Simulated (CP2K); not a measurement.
# Core excitations of carboxyacetonitrile, part 3 of 3

Wanted: line positions and strengths at the C K edge of carboxyacetonitrile.

CP2K 2026.2; core excitations of carboxyacetonitrile by linear-response TDDFT with core-valence separation.

So far. Step 6 (Another basis, C K edge): Against PBEh(45%) in aug-cc-pVDZ, the leading lines move by -0.28 eV (C2, to 282.24), -0.27 eV (C3, to 285.00) and -0.22 eV (C4, to 283.50); the strength of C2's goes from 0.0535 to 0.0563. Step 7 (Full TDDFT, C K edge): Against PBEh(45%) in aug-cc-pVDZ, the leading lines stay where they were.

## 8. A changed run, C K edge

Level of this step: core excitations by linear-response TDDFT with core-valence separation, all-electron GAPW, PBEh(45%) (CP2K).

In this try the input is made faulty on purpose, to show what that does.

The input, run.inp:

```
&GLOBAL
  PROJECT mol
  RUN_TYPE ENERGY
  PRINT_LEVEL LOW
  PREFERRED_DIAG_LIBRARY SCALAPACK
&END GLOBAL
&FORCE_EVAL
  &DFT
    BASIS_SET_FILE_NAME EMSL_BASIS_SETS
    POTENTIAL_FILE_NAME POTENTIAL
    AUTO_BASIS RI_XAS MEDIUM
    CHARGE 0
    &MGRID
      CUTOFF 300
      REL_CUTOFF 50
      NGRIDS 5
    &END MGRID
    &QS
      METHOD GAPW
    &END QS
    &POISSON
      PERIODIC NONE
      PSOLVER WAVELET
    &END POISSON
    &SCF
      SCF_GUESS ATOMIC
      EPS_SCF 1.0E-07
      MAX_SCF 3
    &END SCF
    &XC
      &XC_FUNCTIONAL
        &HYB_GGA_XC_PBEH
          _BETA 0.45
        &END HYB_GGA_XC_PBEH
      &END XC_FUNCTIONAL
      &HF
        FRACTION 0.45
        &MEMORY
          MAX_MEMORY 4800
        &END MEMORY
      &END HF
    &END XC
    &XAS_TDP
      &DONOR_STATES
        DEFINE_EXCITED BY_INDEX
        ATOM_LIST 2 3 4
        STATE_TYPES 1s 1s 1s
        N_SEARCH 6
        LOCALIZE
      &END DONOR_STATES
      TAMM_DANCOFF T
      N_EXCITED 30
      GRID C 150 200
      &KERNEL
        RI_REGION 3
        &XC_FUNCTIONAL
          &HYB_GGA_XC_PBEH
            _BETA 0.45
          &END HYB_GGA_XC_PBEH
        &END XC_FUNCTIONAL
        &EXACT_EXCHANGE
          FRACTION 0.45
        &END EXACT_EXCHANGE
      &END KERNEL
    &END XAS_TDP
    &LOCALIZE
    &END LOCALIZE
  &END DFT
  &SUBSYS
    &CELL
      ABC 13 13 13
      PERIODIC NONE
    &END CELL
    &TOPOLOGY
      &CENTER_COORDINATES
      &END CENTER_COORDINATES
    &END TOPOLOGY
    &COORD
      N    -2.276177    1.271187    1.204081
      C    -1.546331    0.667496    0.530764
      C    -0.643595   -0.094811   -0.317355
      C     0.803280   -0.039231    0.160678
      O     1.224820    0.561731    1.123183
      O     1.584895   -0.782987   -0.670203
      H    -0.958289   -1.148727   -0.358258
      H    -0.686204    0.276028   -1.352838
      H     2.497601   -0.710686   -0.320051
    &END COORD
    &KIND N
      BASIS_SET aug-cc-pVDZ
      POTENTIAL ALL
    &END KIND
    &KIND C
      BASIS_SET aug-cc-pVDZ
      POTENTIAL ALL
    &END KIND
    &KIND O
      BASIS_SET aug-cc-pVDZ
      POTENTIAL ALL
    &END KIND
    &KIND H
      BASIS_SET aug-cc-pVDZ
      POTENTIAL ALL
    &END KIND
  &END SUBSYS
&END FORCE_EVAL
```

Command:

```bash
> OMP_NUM_THREADS=2 cp2k.psmp -i run.inp -o run.out
```

Numbers of over 12 decimals in the logs are rounded to 6 here.

Output:

```text
[banner, memory and clock lines left out]
 [... set-up lines ...]
 [... banner ...]
 TOTAL NUMBERS AND MAXIMUM NUMBERS
  Total number of            - Atomic kinds:                                   4
                             - Atoms:                                          9
                             - Shell sets:                                    63
                             - Shells:                                        69
                             - Primitive Cartesian functions:                123
                             - Cartesian basis functions:                    177
                             - Spherical basis functions:                    165
  Maximum angular momentum of the orbital basis functions:                     2
 SCF PARAMETERS         Density guess:                                    ATOMIC
                        max_scf:                                               3
                        max_scf_history:                                       0
                        max_diis:                                              4
                        eps_scf:                                        1.00E-07
                        eps_scf_history:                                0.00E+00
                        eps_diis:                                       1.00E-01
                        eps_eigval:                                     1.00E-05
                        level_shift [a.u.]:                             0.000000
                        Mixing method:                           DIRECT_P_MIXING
                        No outer SCF
 Extrapolation method: initial_guess
 Number of electrons:                                                         44
 Number of occupied orbitals:                                                 22
 Number of molecular orbitals:                                                22
 Number of orbital functions:                                                165
 Number of independent orbital functions:                                    165
 SCF WAVEFUNCTION OPTIMIZATION
  Step     Update method      Time    Convergence         Total energy    Change
     1 P_Mix/Diag. 0.40E+00   10.1     0.73473046      -322.3144137154 -3.22E+02
     2 P_Mix/Diag. 0.40E+00    2.4     0.54376731      -321.6082475002  7.06E-01
     3 P_Mix/Diag. 0.40E+00    2.3     0.28506999      -321.3008007289  3.07E-01
  Leaving inner SCF loop after reaching     3 steps.
  Electronic density on regular grids:        -32.9200374419       11.0799625581
  Core density on regular grids:               44.0000000000       -0.0000000000
  Hard and soft densities (Lebedev):         -212.4900688185     -201.4101058571
  Total Rho_soft + Rho1_hard - Rho1_soft      -44.0000004033
  Total charge density (r-space):              -0.0000004033
  Total Rho_soft + Rho0_soft (g-space):        -0.0000004770
  Overlap energy of the core charge distribution:               2.76754e-05
  Self energy of the core charge distribution:               -285.189479
  Core Hamiltonian energy:                                    -41.915464
  Hartree energy:                                              96.444600
  Exchange-correlation energy:                                 -9.523974
  Hartree-Fock Exchange energy:                               -17.658186
  GAPW| Exc from hard and soft atomic rho1:                   -13.612332
  GAPW| local Eh = 1 center integrals:                        -49.845994
  Total energy:                                              -321.300801
 *******************************************************************************
 *   ___                                                                       *
 *  /   \                                                                      *
 * [ABORT]                                                                     *
 *  \___/     SCF run NOT converged. To continue the calculation regardless,   *
 *    |             please set the keyword IGNORE_CONVERGENCE_FAILURE.         *
 *  O/|                                                                        *
 * /| |                                                                        *
 * / \                                                            qs_scf.F:702 *
 *******************************************************************************
```

Elapsed: 17 s, on 2 threads of Arm Neoverse V2, shared host; peak memory 1.5 GiB.

No converged result was reached; the numbers in the log don't describe the system.

The fault put into the input: the SCF is cut at three steps.

## 9. The C K edge level by level

| level | exact exchange (%) | C2 (eV) | C3 (eV) | C4 (eV) |
| --- | --- | --- | --- | --- |
| PBEh(45%) | 45 | 282.52 | 285.27* | 283.72 |
| PBEh(60%) | 60 | 286.38 | 289.88* | 287.29 |
| PBEh(45%) + GW2X | 45 | 289.22 | 291.57* | 290.48 |

Leading lines; a star marks one with a weaker line over the strength cut below it.

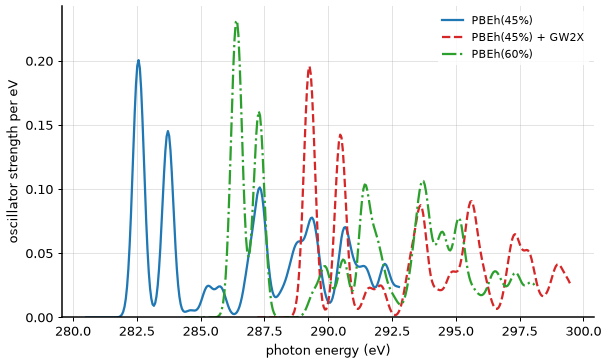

The spectrum at each level.

## 10. Results

```yaml
c_1s_ionisation_energy_pbeh_45_gw2x: C2 294.26, C3 294.58 and C4 297.66 eV
c_k_edge_leading_lines_pbeh_45_gw2x: C2 289.22 eV, C3 291.57 eV and C4 290.48 eV
```

**Reading.** At the C K edge the leading line of C2 moves from 282.5 eV (PBEh(45%)) to 286.4 eV (PBEh(60%)); with GW2X it lies at 289.2 eV (PBEh(45%)). At PBEh(45%) + GW2X the leading lines run from C2 (bonded to C and N) to C3 (bonded to 2 C and 2 H) over 2.35 eV. Lines are vertical, at one geometry, with no vibrational structure. GW2X ionisation energies and lines can be off by 1 to 2 eV either way, and a good line position may hide errors that cancel. These values hold no scalar relativity, about 0.1 eV for C 1s. Rydberg lines, and the discretised continuum above threshold, depend on the basis and the box.

[Banner, clock and machine lines of the logs are left out without a mark of their own.]

[Logs are printed without paths, hosts, clocks, repeated set-up lines and the standing remarks that a program may print on its own settings, such as how far it seeks lower states.]

[Hosts, paths, dates, database ids (printed as entryN), source tags and the programs' standing remarks are cut or masked in the printed files.]
